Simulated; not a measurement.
# Run report: AlBr, geometry relaxation

AlBr, computed with RHF-CCSD(T), frozen core/cc-pV(T+d)Z.

Figures and captions count atoms from 1; the log counts them from 0 in places.

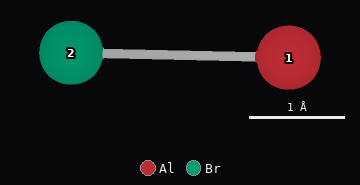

**Figure 1.** The structure as given in the input (ball-and-stick view, seen at a tilt; atoms are numbered from 1 in the order of the input). Sticks mark near contacts. Bond lengths as drawn: Al–Br 2.32 Å.

### Input file
```yaml
crystal:
  periodic: [false, false, false]
  atoms:
    - { symbol: Al, position_ang: [0.0, 0.0, -0.01714058] }
    - { symbol: Br, position_ang: [0.0, 0.0, 2.30117058] }
basis:
  gaussian: { orbitals: "cc-pV(T+d)Z.json" }
correlation:
  method: ccsd_t
relax:
  f_tol: 0.002
  max_steps: 40
```

Run on 2 threads of Intel Xeon @ 2.70GHz, 189 GiB of memory available, shared host.

Launch command:
```bash
dft run input.yaml --threads 2 --pin off --max-ram 5120MiB --backend cpu --events-out ev --progress --plain --runs-dir out
```

### The program's output
```
The last accepted step is kept in [file] (removed where the run ends without a failure and the disk answers)
Engine: dft, x86_64-unknown-linux-gnu
Functional definition: HF
  exchange = exact_x
  correlation = 0
573 factors; integrals over basis functions are off by at most 2.9e-4 eV
mean field evaluation 1: about -76584.4831 eV, gradient 1.1e1 eV
mean field evaluation 2: about -76584.5345 eV, gradient 1.2e1 eV
mean field evaluation 4: about -76585.1560 eV, gradient 1.2e0 eV
mean field evaluation 8: about -76585.1713 eV, gradient 7.3e-5 eV
mean field evaluation 16: about -76585.0767 eV, gradient 1.2e0 eV
mean field -76585.17129952 eV, -2814.4531339638 hartree, gradient 7.7e-6 eV, S^2 0.000000; 0 other end points of the search recorded, 0 dependent functions left out
14 core orbitals not correlated: weight in the atoms' cores, before any rotation towards them, 1.000 or more for the frozen orbitals, at most 0.000 for the correlated occupied ones
reference -76585.17129952 eV, -2814.4531339638 hartree; 10, 10 occupied and 58, 58 virtual orbitals, 573 factors
second order -7.50100318 eV of doubles, -0.00000000 eV of singles
cycle   1  -7.76290968 eV  change   -2.6e-1 eV  update   7.1e-2
cycle   2  -8.01280305 eV  change   -2.5e-1 eV  update   2.7e-2
cycle   3  -8.04064650 eV  change   -2.8e-2 eV  update   1.2e-2
cycle   4  -8.03097813 eV  change    9.7e-3 eV  update   3.0e-3
cycle   5  -8.03198423 eV  change   -1.0e-3 eV  update   9.0e-4
cycle   6  -8.03195976 eV  change    2.4e-5 eV  update   2.7e-4
cycle   7  -8.03187214 eV  change    8.8e-5 eV  update   8.1e-5
cycle   8  -8.03189431 eV  change   -2.2e-5 eV  update   2.6e-5
cycle   9  -8.03189272 eV  change    1.6e-6 eV  update   8.8e-6
cycle  10  -8.03188739 eV  change    5.3e-6 eV  update   3.4e-6
perturbative correction -0.31428829 eV, -0.0115498816 hartree
the calculation of the forces begins
relax step   1: F+E_penalty+E_count = -76593.51747520 eV  Δ(F+E_penalty+E_count) = +0.000e0 eV  max|allowed force component| = 3.176e-2 eV/Å  Δτ_max = 0.0000 Å  (66 SCF iters, accepted)
these checks for a lower state are left out or cut short: starts, cluster_reference, orbital_swaps, neighbouring_geometries, increment
573 factors; integrals over basis functions are off by at most 3.0e-4 eV
mean field evaluation 32: about -76585.1709 eV, gradient 2.2e-5 eV
mean field -76585.17094174 eV, -2814.4531208155 hartree, gradient 1.4e-6 eV, S^2 0.000000; 0 other end points of the search recorded, 0 dependent functions left out
14 core orbitals not correlated: weight in the atoms' cores, before any rotation towards them, 1.000 or more for the frozen orbitals, at most 0.000 for the correlated occupied ones
reference -76585.17094174 eV, -2814.4531208155 hartree; 10, 10 occupied and 58, 58 virtual orbitals, 573 factors
second order -7.50151455 eV of doubles, -0.00000000 eV of singles
cycle   1  -7.76338529 eV  change   -2.6e-1 eV  update   7.1e-2
cycle   2  -8.01332171 eV  change   -2.5e-1 eV  update   2.7e-2
cycle   3  -8.04104335 eV  change   -2.8e-2 eV  update   1.2e-2
cycle   4  -8.03139566 eV  change    9.6e-3 eV  update   3.0e-3
cycle   5  -8.03240289 eV  change   -1.0e-3 eV  update   9.0e-4
cycle   6  -8.03237786 eV  change    2.5e-5 eV  update   2.7e-4
cycle   7  -8.03229065 eV  change    8.7e-5 eV  update   8.1e-5
cycle   8  -8.03231282 eV  change   -2.2e-5 eV  update   2.6e-5
cycle   9  -8.03231100 eV  change    1.8e-6 eV  update   8.7e-6
cycle  10  -8.03230559 eV  change    5.4e-6 eV  update   3.3e-6
perturbative correction -0.31427318 eV, -0.0115493262 hartree
the calculation of the forces begins
relax step   2: F+E_penalty+E_count = -76593.51752051 eV  Δ(F+E_penalty+E_count) = -4.531e-5 eV  max|allowed force component| = 4.546e-3 eV/Å  Δτ_max = 0.0013 Å  (60 SCF iters, accepted)
these checks for a lower state are left out or cut short: starts, cluster_reference, orbital_swaps, neighbouring_geometries, increment
573 factors; integrals over basis functions are off by at most 3.0e-4 eV
mean field -76585.17087555 eV, -2814.4531183831 hartree, gradient 1.4e-6 eV, S^2 0.000000; 0 other end points of the search recorded, 0 dependent functions left out
14 core orbitals not correlated: weight in the atoms' cores, before any rotation towards them, 1.000 or more for the frozen orbitals, at most 0.000 for the correlated occupied ones
reference -76585.17087555 eV, -2814.4531183831 hartree; 10, 10 occupied and 58, 58 virtual orbitals, 573 factors
second order -7.50159960 eV of doubles, -0.00000000 eV of singles
cycle   1  -7.76346446 eV  change   -2.6e-1 eV  update   7.1e-2
cycle   2  -8.01340810 eV  change   -2.5e-1 eV  update   2.7e-2
cycle   3  -8.04110902 eV  change   -2.8e-2 eV  update   1.2e-2
cycle   4  -8.03146529 eV  change    9.6e-3 eV  update   3.0e-3
cycle   5  -8.03247334 eV  change   -1.0e-3 eV  update   9.0e-4
cycle   6  -8.03244705 eV  change    2.6e-5 eV  update   2.7e-4
cycle   7  -8.03236029 eV  change    8.7e-5 eV  update   8.1e-5
cycle   8  -8.03238275 eV  change   -2.2e-5 eV  update   2.6e-5
cycle   9  -8.03238080 eV  change    1.9e-6 eV  update   8.7e-6
cycle  10  -8.03237528 eV  change    5.5e-6 eV  update   3.3e-6
perturbative correction -0.31427065 eV, -0.0115492333 hartree
the calculation of the forces begins
relax step   3: F+E_penalty+E_count = -76593.51752148 eV  Δ(F+E_penalty+E_count) = -9.723e-7 eV  max|allowed force component| = 6.660e-6 eV/Å  Δτ_max = 0.0002 Å  (60 SCF iters, accepted)
573 factors; integrals over basis functions are off by at most 3.0e-4 eV
mean field evaluation 64: about -76584.5373 eV, gradient 1.2e1 eV
mean field -76585.17087555 eV, -2814.4531183831 hartree, gradient 1.4e-6 eV, S^2 0.000000; 1 other end points of the search recorded, 0 dependent functions left out
mean field evaluation 96: about -76585.1709 eV, gradient 2.0e-5 eV
14 core orbitals not correlated: weight in the atoms' cores, before any rotation towards them, 1.000 or more for the frozen orbitals, at most 0.000 for the correlated occupied ones
reference -76585.17087555 eV, -2814.4531183831 hartree; 10, 10 occupied and 58, 58 virtual orbitals, 573 factors
second order -7.50159960 eV of doubles, -0.00000000 eV of singles
cycle   1  -7.76346446 eV  change   -2.6e-1 eV  update   7.1e-2
cycle   2  -8.01340810 eV  change   -2.5e-1 eV  update   2.7e-2
cycle   3  -8.04110902 eV  change   -2.8e-2 eV  update   1.2e-2
cycle   4  -8.03146529 eV  change    9.6e-3 eV  update   3.0e-3
cycle   5  -8.03247334 eV  change   -1.0e-3 eV  update   9.0e-4
cycle   6  -8.03244705 eV  change    2.6e-5 eV  update   2.7e-4
cycle   7  -8.03236028 eV  change    8.7e-5 eV  update   8.1e-5
cycle   8  -8.03238277 eV  change   -2.2e-5 eV  update   2.6e-5
cycle   9  -8.03238080 eV  change    2.0e-6 eV  update   8.7e-6
cycle  10  -8.03237527 eV  change    5.5e-6 eV  update   3.3e-6
```

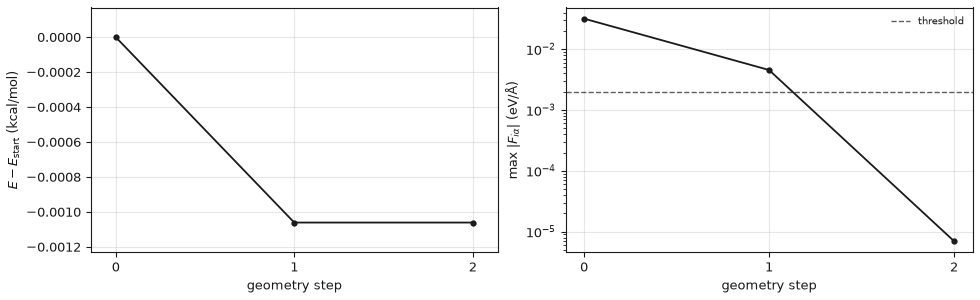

**Figure 2.** Progress of the relaxation, step by step (the first geometry is step 0 here and step 1 in the log). The atoms keep their places after the best rigid fit (all moves are under 0.005 Å). Over 2 geometry steps the energy falls by next to nothing (0.0 kcal/mol). The largest force component goes from 0.032 to under 0.0001 eV/Å.

```
perturbative correction -0.31427064 eV, -0.0115492332 hartree
the calculation of the forces begins
Total energy: -76593.51752146 eV, -2814.7598519628 hartree
Atom 0 at     0.000000     0.000000    -0.015655 Å, force     0.000000    -0.000000    -0.000007 eV/Å
Atom 1 at    -0.000000    -0.000000     2.299685 Å, force    -0.000000     0.000000     0.000007 eV/Å
Dipole moment:     0.000000     0.000000    -0.344333 e Å
```

### Trajectory as extended XYZ (Å, eV, eV/Å), 3 frames, from step=1 to step=3
```
2
Properties=species:S:1:pos:R:3:forces:R:3 step=1 energy=-76593.51748
Al    0.0000    0.0000   -0.0171    0.0000   0.0000   0.0318
Br    0.0000    0.0000    2.3012    0.0000   0.0000  -0.0318
2
Properties=species:S:1:pos:R:3:forces:R:3 step=2 energy=-76593.51752
Al    0.0000    0.0000   -0.0159    0.0000   0.0000   0.0045
Br    0.0000    0.0000    2.2999    0.0000   0.0000  -0.0045
2
Properties=species:S:1:pos:R:3:forces:R:3 step=3 energy=-76593.51752
Al    0.0000    0.0000   -0.0157    0.0000   0.0000   0.0000
Br    0.0000    0.0000    2.2997    0.0000   0.0000   0.0000
```

### Key numbers

```tsv
quantity	value
outcome	converged
total energy	−76593.5175 eV
mean-field energy	−76585.1709 eV
CCSD correlation	−8.0324 eV
(T) correction	−0.3143 eV
T1 diagnostic	0.009
SCF solution under orbital rotations	stable
largest force (length of the vector) at the end	under 0.001 eV/Å
wall time	47 s (CPU time 87 s)
peak memory	0.27 GiB
```
